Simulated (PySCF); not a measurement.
## Electronic structure of CH8O4Si2 (SMILES CO[SiH2]O[SiH](O)O) in real space

```yaml
atoms:
  - { symbol: C, position_ang: [-2.6225, 0.2450, -0.1767] }
  - { symbol: O, position_ang: [-1.2360, 0.0830, -0.1858] }
  - { symbol: Si, position_ang: [-0.3917, -1.1391, -0.8611] }
  - { symbol: O, position_ang: [1.1423, -0.8299, -0.5096] }
  - { symbol: Si, position_ang: [2.0703, 0.2091, 0.3483] }
  - { symbol: O, position_ang: [3.5430, 0.3189, -0.2929] }
  - { symbol: O, position_ang: [1.3527, 1.6653, 0.3414] }
  - { symbol: H, position_ang: [-3.1192, -0.6510, 0.2010] }
  - { symbol: H, position_ang: [-2.8624, 1.0884, 0.4722] }
  - { symbol: H, position_ang: [-2.9942, 0.4476, -1.1839] }
  - { symbol: H, position_ang: [-0.5161, -1.1145, -2.3165] }
  - { symbol: H, position_ang: [-0.7526, -2.4170, -0.2545] }
  - { symbol: H, position_ang: [2.2918, -0.3512, 1.6632] }
  - { symbol: H, position_ang: [3.6933, 0.7883, -1.1100] }
  - { symbol: H, position_ang: [0.3968, 1.6652, 0.3373] }
```

Geometry: GFN2-xTB.

Level of theory: B3LYP/def2-SVPD, SCF density, gas phase (PySCF).

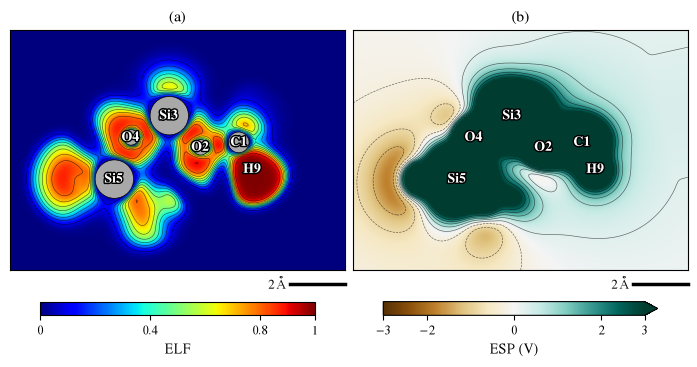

Figure 1. (a) ELF; (b) molecular electrostatic potential on the plane of atoms O2, C1 and H9. Grey discs cover the atomic cores in the ELF map.

Read the bonding off the picture.

The section cuts through C, O, Si and H sites.
C–O (1.40 Å): the ELF peaks at about 0.90 between the atoms: a shared but strongly polarised pair.
Si–O (1.60 Å): the ELF peaks at about 0.90 between the atoms, as expected for a short, strongly polar bond.
C–H (1.09 Å): the ELF climbs to about 1 towards the hydrogen, as it does in any bond to H; a covalent bond by its length.
The ELF also peaks beside O6 and O4, away from the bonds: lone-pair regions.
In this plane, outside the dense part of the molecule, the potential is most negative (−1.8 V) near O6, which lies off the plane.

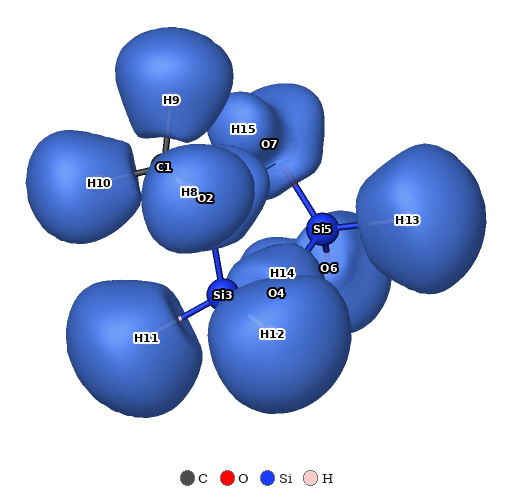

Figure 2. Isosurface of the ELF at 0.75 (blue), seen at an oblique angle. Core shells and regions of very low density are left out.

Identify the bonds, lone pairs and shells in this picture.

The ELF exceeds this value in six regions around hydrogen nuclei, one region on O in which the atom's valence shell and bonds are merged, one region wrapped around O (its lone pairs, merged into a ring or cap) and two joined regions spread over several atoms (H, O), in which their bonds and any lone pairs are merged.

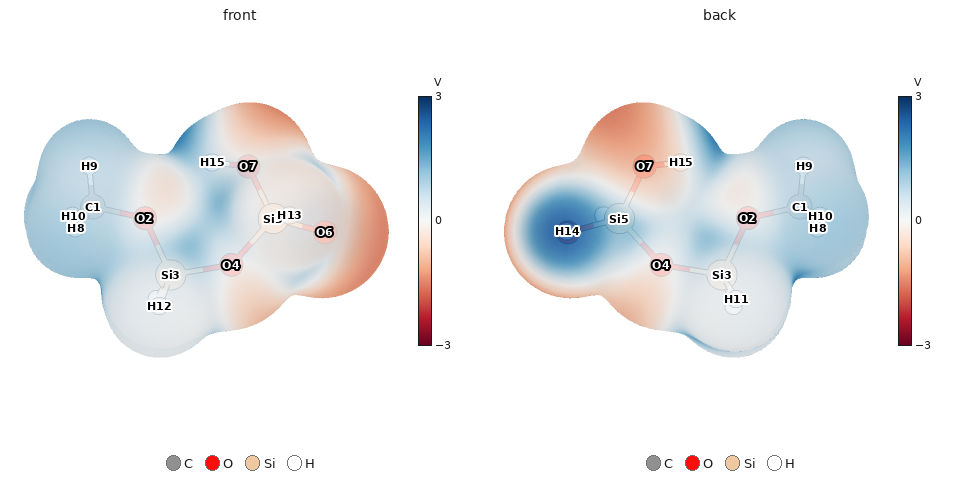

Figure 3. The molecular electrostatic potential painted on the density surface at 0.002 e/bohr³, seen from the front and from behind; red is negative and blue positive.

Where is the surface potential most negative and most positive?

The most negative region (about −1.5 V, or −35 kcal/mol for a unit charge) lies over O6 and O7, the most positive (about +2.3 V, or +53 kcal/mol for a unit charge) over H14.

What dipole moment does the calculation give?

Its dipole moment is 3.45 D.

Timing: the TDDFT B3LYP/def2-SVPD run behind this (15 atoms in its input) took 66 s of wall time on one thread of Arm Neoverse V1, with a peak memory of 0.85 GiB. The host was shared with other jobs, which can slow a run.
